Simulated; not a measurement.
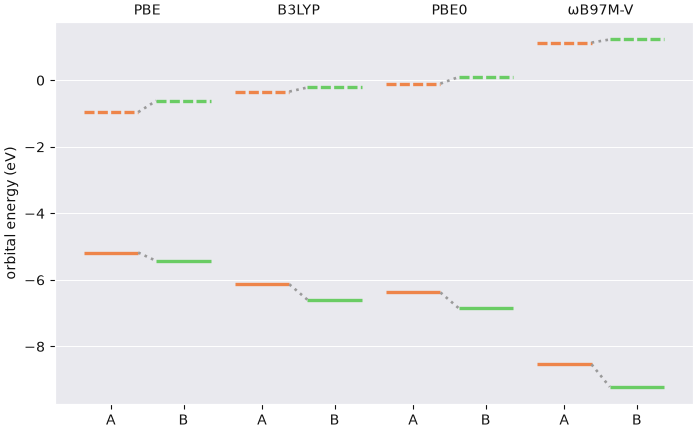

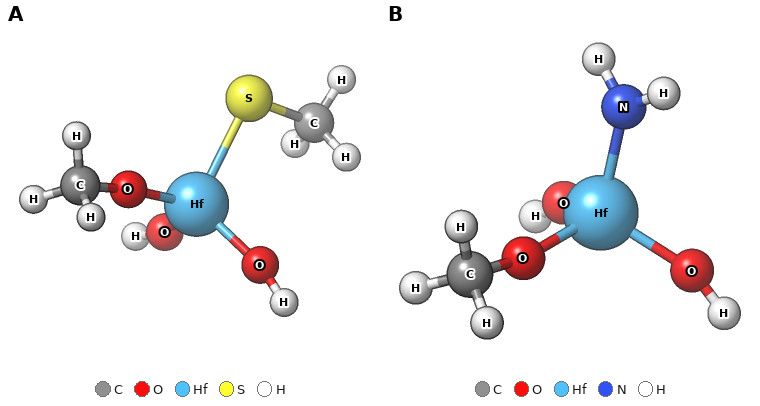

One change: A, C₂H₈HfO₃S (SMILES C[O][Hf]([OH])([OH])[S]C), becomes B, CH₇HfNO₃ (SMILES C[O][Hf]([NH2])([OH])[OH]). CH₃S (bound through S) on Hf is replaced by NH₂. HOMO (solid) and LUMO (dashed) computed in def2-TZVPP at PBE0-D4/def2-TZVP geometries, both minima by their frequencies, gas phase. Empty levels above zero depend strongly on the basis.

### What does the change do to HOMO and LUMO?

PBE: the HOMO falls by 0.25 eV, the LUMO rises by 0.34 eV, and the separation goes from 4.22 to 4.82 eV. B3LYP: the HOMO falls by 0.46 eV, the LUMO rises by 0.12 eV, and the separation goes from 5.79 to 6.38 eV. PBE0: the HOMO falls by 0.47 eV, the LUMO rises by 0.20 eV, and the separation goes from 6.28 to 6.94 eV. ωB97M-V: the HOMO falls by 0.68 eV, the LUMO rises by 0.09 eV, and the separation goes from 9.67 to 10.44 eV.

### Do the functionals agree on the effect?

They agree on the direction for both levels; the HOMO shift lies between −0.68 and −0.25 eV and the LUMO shift between 0.09 and 0.34 eV, while the separations themselves differ by up to 5.6 eV between functionals.

Caveats: core potentials past krypton; spin-orbit coupling is left out, and with Hf it can shift these values; one conformer of each flexible molecule.
